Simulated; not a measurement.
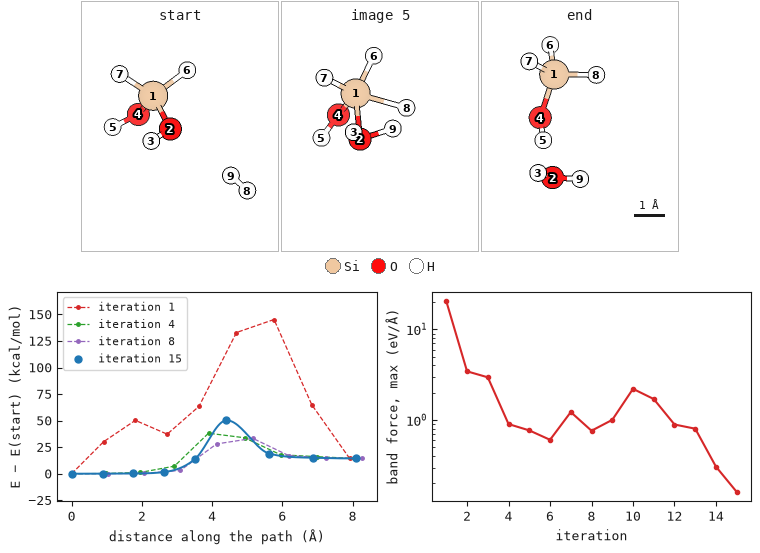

NEB run on SiH6O2, made up of SiH$_{4}$O$_{2}$ and H2. Images are numbered from 0 (start) to 8 (end). The plot follows the band through its iterations. The picture is a ball-and-stick view, seen from a free direction.

All numbers below come from an electronic-structure code, RKS PBE-D4/def2-TZVP. Set-up: 7 movable images; climbing image; force threshold 0.2 eV/Å; iteration limit 60; starting path through a guess of the saddle point.

**Did the band converge, and can the barrier be trusted?**

The run met only a loose threshold, so the barrier can't be trusted yet. The band converged in 15 iterations. The largest component of the band force went from 20 to 0.16 eV/Å. The climbing image converged on the top of the path. Its curvatures weren't checked. The force threshold is so loose that the height of the top is at best an upper bound. The first iteration put the highest image at 145.2 kcal/mol. The highest point, image 5, lies 50.2 kcal/mol above the start and 35.8 kcal/mol above the end; the end is at +14.4 kcal/mol relative to the start.

Limits of the set-up: the start holds two separate molecules, 2.6 Å apart at their closest, whose relative position is a soft coordinate.

Cost: the PBE-D4/def2-TZVP path search behind this (9 atoms in its input) needed 1.7 min of wall time on 4 threads of Arm Neoverse V1, with a peak memory of 0.21 GiB. Launch command: `dft run input.yaml --threads 4 --pin off --max-ram 5120MiB --backend cpu --events-out ev --progress --plain --runs-dir out`. The host was shared, so the time is rough. The program was a development build.
